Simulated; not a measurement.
**Run report: AlN, single-point calculation**

AlN (Fm-3m, 2 atoms in the cell), computed with DFT, PBE, plane waves, PAW, no spin polarisation.

The structure was made by a generator, so it may or may not be a known phase. Some settings of this run were made unusual or wrong on purpose.

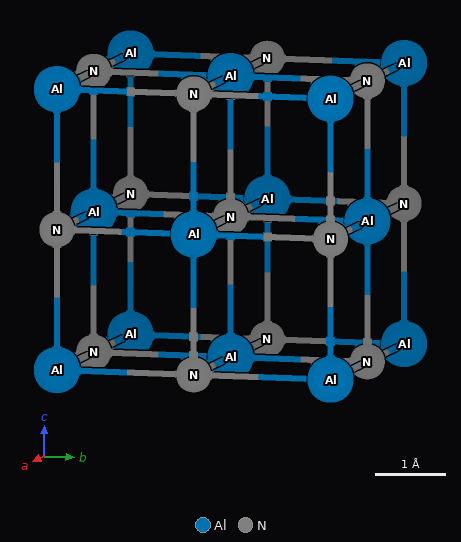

Figure 1. The structure (ball-and-stick view of the cell 4 times as large as that of the calculation, set on its symmetry axes, seen slightly off an axis). An atom can appear more than once, as a periodic image. Near neighbours in the periodic cell (some may lie outside the picture): Al has 6 N at 2.04 Å; N has 6 Al at 2.04 Å.

The input
```yaml
crystal:
  lattice:
    - [0.0, 2.0352648426, 2.0352648426]
    - [2.0352648426, 0.0, 2.0352648426]
    - [2.0352648426, 2.0352648426, 0.0]
  atoms:
    - { symbol: Al, position: [0.0, 0.0, 0.0] }
    - { symbol: "N", position: [0.5, 0.5, 0.5] }
basis:
  ecutwfc: 420
kpoints:
  mp_grid: { grid: [10, 9, 11] }
hamiltonian:
  xc: pbe
scf:
  occupations: { method: gaussian, width: 0.02 }
  max_iter: 100
output:
  forces: true
  eigenvalues: true
  stress: true
```

Run on 1 thread of Arm Neoverse V2, 112 GiB of memory available, shared host.

Launch command:
```bash
dft run input.yaml --threads 1 --pin off --max-ram 2560MiB --backend cpu --events-out ev --progress --plain --runs-dir out
```

The program's output
```
Warning: crystal.symmetry: narrowed to the stabiliser of the k-point mesh — unitary ops 48 → 2; excluded 46 operations that carry a point of the 10×9×11 mesh (shift [0, 0, 0]) off the mesh (the run samples exactly the mesh kpoints.mp_grid names, as under crystal.symmetry.detect: false, and its converged state has the mesh's symmetry, not the crystal's; ε∞, the Born charges and the force constants of a linear response (`dielectric:` by the response, `phonons.method: dfpt`) are averaged over those of the crystal's operations that the state keeps within a tolerance, where `mesh_tensors`, `unaveraged_element` or `gamma_mean_max_change_ev_ang2` stands beside them; a row that `dielectric.field_direction` solves alone is averaged likewise, with nothing beside; a Γ-centred mesh of equal divisions is mapped onto itself by every operation and keeps the whole group, as does a half-shifted one under kpoints.further_shifts: images)
Engine: dft, aarch64-unknown-linux-gnu
Pseudopotentials: kind: paw
Pseudopotential: Al, paw, valence charge 3, recommended cutoff 420 eV (normal), Al.paw
Pseudopotential: N, paw, valence charge 5, recommended cutoff 420 eV (normal), N.paw
Functional definition: PBE
  parameter kappa = 0.804
  parameter beta = 0.06672455060314922
  exchange = pbe_x(kappa = kappa, mu = beta*pi^2/3)
  correlation = pbe_c(beta = beta)
Crystal: 2 atoms, lattice volume = 16.861 Å³
Basis set: ecut = 420 eV, 331 PW (Γ), exchange–correlation on 40×40×40 points (8 copies of the dense FFT grid, shifted against one another)
Bands: 8, of which v1, the nominal top of the filled ones, is band 4 counted from 1 (3 counted from 0)
Symmetry: 2 space group operations
k-points: 496 of 990
Non-local potential: Al, projectors of the file, l = 0: 2, l = 1: 2, l = 2: 1
Non-local potential: N, projectors of the file, l = 0: 2, l = 1: 2, l = 2: 1
PAW form: soft (Blöchl's): semilocal exchange-correlation on the pseudo side does not see the compensation charge
PAW one-centre angular grid: Al, 110 points (default); XC on 64 Gauss nodes
PAW one-centre angular grid: N, 110 points (default); XC on 64 Gauss nodes
Initial density: superposition of atomic densities (neutral atoms: chi_scale 0, normalization atom), corrected by the library's trained network
Initial wavefunctions: pseudopotential atomic-orbital guess
Functional: x = pbe(κ = 0.804, μ = 0.2195149727645171), c = pbe(β = 0.06672455060314922)
SCF iter   1: F=—  HF=-923.916576 eV  |F-HF|=—  |Δ(HF+E_count)|=         —  Δρ=1.24e-3  dr2=6.23e-5  ethr=1.77e-3  ⟨swp⟩=4.6  Hψ=27515  notcnv=0
preconditioner: auto → none  [insulator: Δε(μ)=4.568 eV  Ē_g=16.574 eV  σ=0.020 eV  W_gap=1.00  n_scr=0 (ndim 8)  ℏωp=25.6 eV  f_vac=0.000  D(μ)=0.00/eV (n_scr^D=0)  ε∞_Penn≈3.4]
SCF iter   2: F=—  HF=-923.916665 eV  |F-HF|=—  |Δ(HF+E_count)|=   8.96e-5  Δρ=6.33e-4  dr2=1.62e-5  ethr=7.79e-7  ⟨swp⟩=2.0  Hψ=10794  notcnv=0
SCF iter   3: F=—  HF=-923.916719 eV  |F-HF|=—  |Δ(HF+E_count)|=   5.43e-5  Δρ=1.14e-4  dr2=1.94e-6  ethr=2.03e-7  ⟨swp⟩=2.5  Hψ=6188  notcnv=0
SCF iter   4: F=—  HF=-923.916719 eV  |F-HF|=—  |Δ(HF+E_count)|=   4.25e-7  Δρ=3.25e-5  dr2=1.19e-7  ethr=2.42e-8  ⟨swp⟩=2.2  Hψ=5686  notcnv=0
iter 5 did not close the SCF: its close was put off for the readings that it lacked (scf_convergence_deferred on its scf_iter line)
SCF iter   5: F=-923.916719 eV  HF=-923.916719 eV  |F-HF|=2.76e-9  |Δ(HF+E_count)|=   2.92e-8  Δρ=1.21e-5  dr2=1.08e-8  ethr=1.49e-9  ⟨swp⟩=2.0  Hψ=5586  notcnv=0
SCF iter   6: F=-923.916719 eV  HF=-923.916719 eV  |F-HF|=1.10e-11  |Δ(HF+E_count)|=   1.02e-9  Δρ=5.51e-7  dr2=2.56e-11  ethr=1.35e-10  ⟨swp⟩=1.3  Hψ=12718  notcnv=0
SCF 1 converged in 6 iterations: F = -923.916719 eV  dr2 = 2.56e-11
  greatest PAW one-centre occupation: 0.784 electrons in one spin orbital (limit 2), on the N atom at site 1 (counted from 0), in its partial waves of l = 0
SCF converged after 6 iterations
Free energy (F): -923.916719 eV
Harris-Foulkes:  -923.916719 eV  (|F-HF|=1.10e-11)
Internal energy: -923.916719 eV  (E = F + TS)
E sigma→0 (E₀):  -923.916719 eV
Fermi energy:    13.228557 eV
--- Per-component energies (eV) ---
  E_band       = 37.190288
  E_kinetic    = 162.008602
  E_local      = -171.176720  (includes V_loc(G=0)·N_el)
  E_nonlocal   = 54.097271
  E_hartree    = 62.331710
  E_xc         = -102.919693
  E_vxc        = -109.561171  (∫ρ·V_xc dr)
  E_paw        = -594.708495  (= ΣΔE_a)
  E_vpaw       = -22.841253  (= ΣTr[D̂ρ^β])
  E_aug_tail   = 0.000098  (compensation charges beyond the density's cutoff)
  E_ewald      = -333.549493
  E_smearing   = -0.000000  (= −TS)
  E_closure    = 0.000000  (closes the sum)
  Σ components = -923.916719   (vs F -923.916719, Δ=0.00e0)
--- Forces (eV/Å), atoms counted from 1 ---
  atom   1  Al     0.00000000     0.00000000     0.00000000
  atom   2  N      0.00000000     0.00000000     0.00000000
  max |Σ_I F_I| component: 0.00e0 eV/Å
--- Stress (GPa, compression-positive) ---
        0.004477       0.000426      -0.000215
        0.000426       0.003994      -0.000048
       -0.000215      -0.000048       0.004440
  P = ⅓ Tr σ = 0.0043 GPa (0.043 kbar)
--- Band table (eV; the first three rows and the last of 496) ---
  k-point 0: bands = ["-6.4126", "10.9439", "10.9439", "10.9439", "16.3242", "22.9877", "22.9877", "22.9877"]
  k-point 1: bands = ["-6.2464", "10.0840", "10.8450", "10.8450", "16.8769", "22.2120", "23.2351", "23.2351"]
  k-point 2: bands = ["-5.7601", "8.2245", "10.5968", "10.5968", "17.6082", "21.5536", "23.4923", "23.4923"]
  k-point 495: bands = ["-2.2848", "3.8867", "7.6405", "8.0661", "15.9382", "17.0359", "24.4707", "26.8761"]
```

What the run reported

```json
{"quantity": "outcome", "value": "converged"}
{"quantity": "space group (tolerance 0.01 Å)", "value": "Fm-3m (225)"}
{"quantity": "electrons treated", "value": "8"}
{"quantity": "free energy", "value": "−923.9167 eV"}
{"quantity": "Fermi energy", "value": "13.229 eV"}
{"quantity": "gap on the k-point mesh", "value": "4.57 eV"}
{"quantity": "pressure", "value": "0.00 GPa"}
{"quantity": "largest force (length of the vector)", "value": "under 0.001 eV/Å"}
{"quantity": "wall time", "value": "3.2 s"}
{"quantity": "peak memory", "value": "0.33 GiB"}
```

Remarks

A setting was made wrong on purpose: a mesh that breaks the symmetry (`kpoints.mp_grid.grid`). The run converged; whether the setting changed the result can't be told without a sound run beside it. Warnings of the run: the k-point mesh lowers the symmetry that the run can use.
